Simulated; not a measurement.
# Single-point calculation, with input and output: LuSe (part 1 of 2)

LuSe (Fm-3m, 32 atoms in the cell), computed with DFT, PBE, dispersion d3bj, plane waves, PAW, no spin polarisation.

The structure was built on a prototype by a generator; it need not be a known phase.

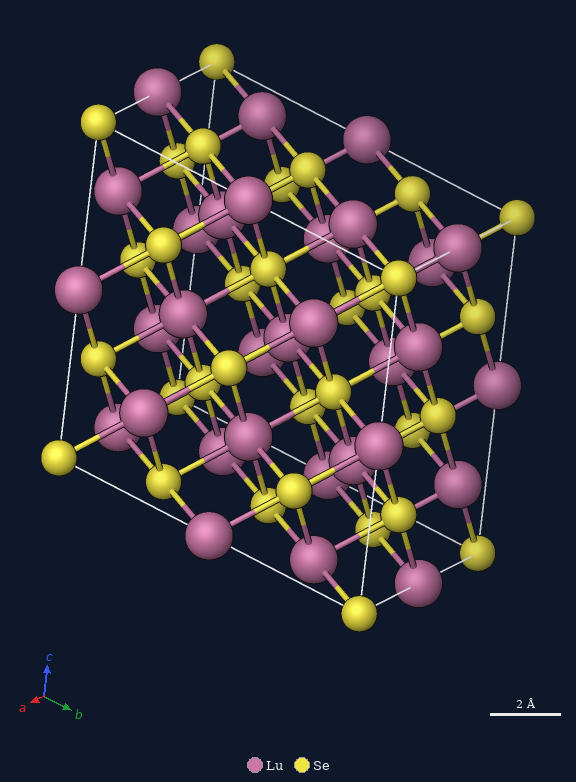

**Figure 1.** The input geometry (ball-and-stick view of the cell of the calculation, seen slightly off an axis). An atom can appear more than once, as a periodic image. Near neighbours in the periodic cell (some may lie outside the picture): Lu has 6 Se at 2.82 Å; Se has 6 Lu at 2.82 Å.

Input
```yaml
crystal:
  lattice:
    - [-5.6391629126, -5.6391629126, 5.6391629126]
    - [5.6391629126, -5.6391629126, -5.6391629126]
    - [5.6391629126, 5.6391629126, 5.6391629126]
  atoms:
    - { symbol: Lu, position: [0.25, 0.75, 0.5] }
    - { symbol: Lu, position: [0.0, 0.75, 0.75] }
    - { symbol: Lu, position: [0.5, 0.5, 0.5] }
    - { symbol: Lu, position: [0.25, 0.5, 0.75] }
    - { symbol: Lu, position: [0.0, 0.5, 0.0] }
    - { symbol: Lu, position: [0.75, 0.75, 0.0] }
    - { symbol: Lu, position: [0.5, 0.75, 0.25] }
    - { symbol: Lu, position: [0.0, 0.0, 0.5] }
    - { symbol: Lu, position: [0.75, 0.25, 0.5] }
    - { symbol: Lu, position: [0.5, 0.25, 0.75] }
    - { symbol: Lu, position: [0.25, 0.25, 0.0] }
    - { symbol: Lu, position: [0.0, 0.25, 0.25] }
    - { symbol: Lu, position: [0.75, 0.5, 0.25] }
    - { symbol: Lu, position: [0.75, 0.0, 0.75] }
    - { symbol: Lu, position: [0.5, 0.0, 0.0] }
    - { symbol: Lu, position: [0.25, 0.0, 0.25] }
    - { symbol: Se, position: [0.25, 0.0, 0.75] }
    - { symbol: Se, position: [0.0, 0.0, 0.0] }
    - { symbol: Se, position: [0.5, 0.75, 0.75] }
    - { symbol: Se, position: [0.25, 0.75, 0.0] }
    - { symbol: Se, position: [0.0, 0.75, 0.25] }
    - { symbol: Se, position: [0.75, 0.0, 0.25] }
    - { symbol: Se, position: [0.5, 0.0, 0.5] }
    - { symbol: Se, position: [0.0, 0.25, 0.75] }
    - { symbol: Se, position: [0.75, 0.5, 0.75] }
    - { symbol: Se, position: [0.5, 0.5, 0.0] }
    - { symbol: Se, position: [0.25, 0.5, 0.25] }
    - { symbol: Se, position: [0.0, 0.5, 0.5] }
    - { symbol: Se, position: [0.75, 0.75, 0.5] }
    - { symbol: Se, position: [0.75, 0.25, 0.0] }
    - { symbol: Se, position: [0.5, 0.25, 0.25] }
    - { symbol: Se, position: [0.25, 0.25, 0.5] }
basis:
  ecutwfc: 420
  xc_grid: 2
kpoints:
  mp_grid: { grid: [3, 3, 3], shift: [0.0, 0.0, 0.0] }
hamiltonian:
  xc: pbe
  dispersion: d3bj
scf:
  occupations: { method: gaussian, width: 0.05 }
output:
  forces: true
  eigenvalues: true
  stress: true
```

Machine: 8 threads of Arm Neoverse V2, 24 GiB of memory available, shared host.

Command:
```bash
dft run input.yaml --threads 8 --pin off --max-ram 14336MiB --backend cpu --events-out ev --progress --plain --runs-dir out
```

What the program printed
```
Engine: dft, aarch64-unknown-linux-gnu
Pseudopotentials: kind: paw
Pseudopotential: Lu, paw, valence charge 25, recommended cutoff 420 eV (normal), Lu.paw
Pseudopotential: Se, paw, valence charge 16, recommended cutoff 420 eV (normal), Se.paw
Functional definition: PBE
  parameter kappa = 0.804
  parameter beta = 0.06672455060314922
  exchange = pbe_x(kappa = kappa, mu = beta*pi^2/3)
  correlation = pbe_c(beta = beta)
Crystal: 32 atoms, lattice volume = 717.305 Å³
Basis set: ecut = 420 eV, 14027 PW (Γ), exchange–correlation on 144×144×144 points (8 copies of the dense FFT grid, shifted against one another)
Bands: 394, of which v1, the nominal top of the filled ones, is band 328 counted from 1 (327 counted from 0)
Symmetry: 768 space group operations
Space group: Fm-3m (ITA 225), of the structure as read, at distance tolerance 9.0e-5 Å
k-points: 4 of 27
Non-local potential: Lu, projectors of the file, l = 0: 3, l = 1: 2, l = 2: 2, l = 3: 3
Non-local potential: Se, projectors of the file, l = 0: 2, l = 1: 2, l = 2: 3, l = 3: 1
PAW form: soft (Blöchl's): semilocal exchange-correlation on the pseudo side does not see the compensation charge
PAW one-centre angular grid: Lu, 590 points (default); XC on 64 Gauss nodes
PAW one-centre angular grid: Se, 590 points (default); XC on 64 Gauss nodes
Initial density: superposition of atomic densities (neutral atoms: chi_scale 0, normalization atom), corrected by the library's trained network
Initial wavefunctions: pseudopotential atomic-orbital guess
Functional: x = pbe(κ = 0.804, μ = 0.2195149727645171), c = pbe(β = 0.06672455060314922)
SCF iter   1: F=—  HF=-323286.452577 eV  |F-HF|=—  |Δ(HF+E_count)|=         —  Δρ=9.25e-4  dr2=3.00e-3  ethr=1.77e-3  ⟨swp⟩=6.2  Hψ=6270  notcnv=0  defer=18
preconditioner: auto → Resta (q_TF=auto, 2.688 Å⁻¹)  ε∞=6.1  [insulator: Δε(μ)=0.187 eV  Ē_g=13.193 eV  σ=0.050 eV  W_gap=0.65  n_scr=224 (ndim 8)  ℏωp=29.9 eV  f_vac=0.000  D(μ)=15.40/eV (n_scr^D=86)  ε∞_Penn≈6.1]
SCF iter   2: F=—  HF=-323286.419741 eV  |F-HF|=—  |Δ(HF+E_count)|=   3.28e-2  Δρ=3.99e-4  dr2=1.02e-3  ethr=4.57e-7  ⟨swp⟩=5.0  Hψ=5769  notcnv=0  defer=124
SCF iter   3: F=—  HF=-323286.419852 eV  |F-HF|=—  |Δ(HF+E_count)|=   1.10e-4  Δρ=2.63e-4  dr2=2.99e-4  ethr=1.56e-7  ⟨swp⟩=4.0  Hψ=4015  notcnv=0  defer=83
automatic band count: iteration 3 solves 380 bands in place of 394: the levels show a gap, and the empty bands left out lie too high to hold charge; the band table lists the bands solved (type scf.n_extra_bands for more)
SCF iter   4: F=—  HF=-323286.419890 eV  |F-HF|=—  |Δ(HF+E_count)|=   3.88e-5  Δρ=9.38e-5  dr2=6.70e-5  ethr=4.55e-8  ⟨swp⟩=2.0  Hψ=2654  notcnv=0  defer=83
SCF iter   5: F=—  HF=-323286.420850 eV  |F-HF|=—  |Δ(HF+E_count)|=   9.60e-4  Δρ=4.54e-5  dr2=1.21e-5  ethr=1.02e-8  ⟨swp⟩=2.2  Hψ=2680  notcnv=0  defer=83
SCF iter   6: F=—  HF=-323286.420854 eV  |F-HF|=—  |Δ(HF+E_count)|=   4.20e-6  Δρ=1.54e-5  dr2=1.29e-6  ethr=1.85e-9  ⟨swp⟩=2.0  Hψ=2644  notcnv=0  defer=83
SCF iter   7: F=-323286.420855 eV  HF=-323286.420855 eV  |F-HF|=3.20e-9  |Δ(HF+E_count)|=   4.23e-7  Δρ=3.48e-6  dr2=6.10e-8  ethr=1.52e-11  ⟨swp⟩=11.0  Hψ=10486  notcnv=0
SCF 1 converged in 7 iterations: F = -323286.420855 eV  dr2 = 6.10e-8
  greatest PAW one-centre occupation: 1.000 electrons in one spin orbital (limit 2), on the Se atom at site 31 (counted from 0), in its partial waves of l = 2
SCF converged after 7 iterations
Free energy (F): -323286.420855 eV
Harris-Foulkes:  -323286.420855 eV  (|F-HF|=3.20e-9)
Internal energy: -323286.401547 eV  (E = F + TS)
E sigma→0 (E₀):  -323286.411201 eV
Entropy (-TS):   -0.019308 eV (-0.603 meV/atom)
Fermi energy:    15.690283 eV
--- Per-component energies (eV) ---
  E_band       = -4545.004254
  E_kinetic    = 8657.312842
  E_local      = -138767.586883  (includes V_loc(G=0)·N_el)
  E_nonlocal   = -325.004922
  E_hartree    = 61240.168342
  E_xc         = -5195.383325
  E_vxc        = -5755.355096  (∫ρ·V_xc dr)
  E_paw        = -148558.995897  (= ΣΔE_a)
  E_vpaw       = 9165.278677  (= ΣTr[D̂ρ^β])
  E_aug_tail   = -0.008432  (compensation charges beyond the density's cutoff)
  E_ewald      = -100323.224668
  E_disp       = -13.678603  (pairwise vdW)
  E_smearing   = -0.019308  (= −TS)
  E_closure    = -0.000000  (closes the sum)
  Σ components = -323286.420855   (vs F -323286.420855, Δ=0.00e0)
--- Forces (eV/Å), atoms counted from 1 ---
  atom   1  Lu    -0.00000000     0.00000000    -0.00000000
  atom   2  Lu    -0.00000000     0.00000000     0.00000000
  atom   3  Lu    -0.00000000    -0.00000000    -0.00000000
  atom   4  Lu    -0.00000000     0.00000000    -0.00000000
  atom   5  Lu    -0.00000000    -0.00000000     0.00000000
  atom   6  Lu     0.00000000    -0.00000000     0.00000000
  atom   7  Lu    -0.00000000     0.00000000    -0.00000000
  atom   8  Lu    -0.00000000    -0.00000000     0.00000000
  atom   9  Lu    -0.00000000     0.00000000    -0.00000000
  atom  10  Lu    -0.00000000    -0.00000000    -0.00000000
  atom  11  Lu    -0.00000000     0.00000000     0.00000000
  atom  12  Lu    -0.00000000     0.00000000     0.00000000
  atom  13  Lu    -0.00000000    -0.00000000     0.00000000
  atom  14  Lu     0.00000000    -0.00000000     0.00000000
  atom  15  Lu     0.00000000    -0.00000000    -0.00000000
  atom  16  Lu     0.00000000    -0.00000000    -0.00000000
  atom  17  Se    -0.00000000    -0.00000000    -0.00000000
  atom  18  Se     0.00000000     0.00000000     0.00000000
  atom  19  Se    -0.00000000     0.00000000    -0.00000000
  atom  20  Se    -0.00000000     0.00000000     0.00000000
  atom  21  Se     0.00000000    -0.00000000     0.00000000
  atom  22  Se    -0.00000000     0.00000000    -0.00000000
  atom  23  Se    -0.00000000    -0.00000000    -0.00000000
  atom  24  Se    -0.00000000     0.00000000    -0.00000000
  atom  25  Se    -0.00000000     0.00000000     0.00000000
  atom  26  Se    -0.00000000    -0.00000000     0.00000000
  atom  27  Se    -0.00000000     0.00000000    -0.00000000
  atom  28  Se    -0.00000000     0.00000000     0.00000000
  atom  29  Se     0.00000000    -0.00000000    -0.00000000
  atom  30  Se    -0.00000000     0.00000000    -0.00000000
  atom  31  Se     0.00000000     0.00000000    -0.00000000
  atom  32  Se    -0.00000000    -0.00000000    -0.00000000
  max |Σ_I F_I| component: 1.47e-26 eV/Å
--- Stress (GPa, compression-positive) ---
       -3.178511       0.000000       0.000000
        0.000000      -3.178511       0.000000
        0.000000      -0.000000      -3.178511
  P = ⅓ Tr σ = -3.1785 GPa (-31.785 kbar)
--- Band table (eV) ---
  k-point 0: bands = ["-41.7698", "-41.7657", "-41.7657", "-41.7657", "-41.7657", "-41.7657", "-41.7657", "-41.7657", "-41.7657", "-41.7657", ... 170 levels left out ..., "9.3616", "9.3942", "9.3942", "9.3942", "9.3942", "9.3942", "9.3942", "9.3942", "9.3942", "9.3942", "9.3942", "9.3942", "9.3942", "9.4437", "9.4437", "9.4437", "9.4437", "9.4437", "9.4437", "9.4437", "9.4437", "9.4437", "9.4437", "9.4437", "9.4437", "9.4514", "9.4514", "9.4514", "9.4559",
      "9.4581", "9.4581", "9.4581", "9.4581", "9.4581", "9.4581", "9.4581", "9.4581", "9.4581", "9.4581", "9.4581", "9.4581", "9.4605", "9.4605", "9.4605", "9.4691", "9.4691", "9.4691", "9.4691", "9.4691", "9.4691", "9.4691", "9.4691", "9.4691", "9.4691", "9.4691", "9.4691", "9.4691", "9.4691", "9.4691", "9.4691", "9.4691", "9.4691", "9.4776", "9.4776", "9.4776", "9.4776", "9.4776", "9.4776", "9.4776",
      "9.4776", "9.4776", "9.4776", "9.4776", "9.4776", "9.4792", "9.4792", "9.4792", "9.4792", "9.4792", "9.4792", "9.4792", "9.4792", "9.4792", "9.4792", "9.4792", "9.4792", "9.4913", "9.4913", "9.4913", "9.4924", "9.4924", "9.4924", "9.5580", "9.5580", "9.5580", "9.5580", "9.5580", "9.5580", "9.5580", "9.5580", "9.5580", "9.5580", "9.5580", "9.5580", "9.6158", "9.6158", "9.6158", "10.6309", "10.6309",
      "10.6309", "10.6309", "10.6309", "10.6309", "10.6309", "10.6309", "10.6309", "10.6309", "10.6309", "10.6309", "10.7266", "10.7266", "10.7266", "10.7266", "10.7266", "10.7266", "10.7266", "10.7266", "10.7266", "10.7266", "10.7266", "10.7266", "11.5741", "11.5741", "11.5741", "11.5741", "11.5741", "11.5741", "12.6581", "12.6581", "12.6581", "13.4067", "13.4067", "13.4067", "15.5005", "15.5005", "15.5005", "15.7249", "16.3695", "16.3695",
      "16.6571", "16.6571", "16.6571", "17.1820", "17.1820", "17.1820", "17.1820", "17.1820", "17.1820", "17.1820", "17.1820", "17.1820", "17.1820", "17.1820", "17.1820", "17.2416", "17.2416", "17.2416", "17.2416", "17.2416", "17.2416", "17.2416", "17.2416", "17.2416", "17.2416", "17.2416", "17.2416", "17.4921", "17.4921", "17.4921", "17.4921", "17.4921", "17.4921", "17.4921", "17.4921", "17.4921", "17.4921", "17.4921", "17.4921", "17.5922",
      "17.5922", "17.5922", "18.0645", "18.0645", "18.0645", "18.0645", "18.0645", "18.0645", "18.0645", "18.0645", "18.0645"]
```

The run behind this (32 atoms in its input) needed 15 s of wall time on 8 threads of Arm Neoverse V2. The machine was shared, and the program was a development build.
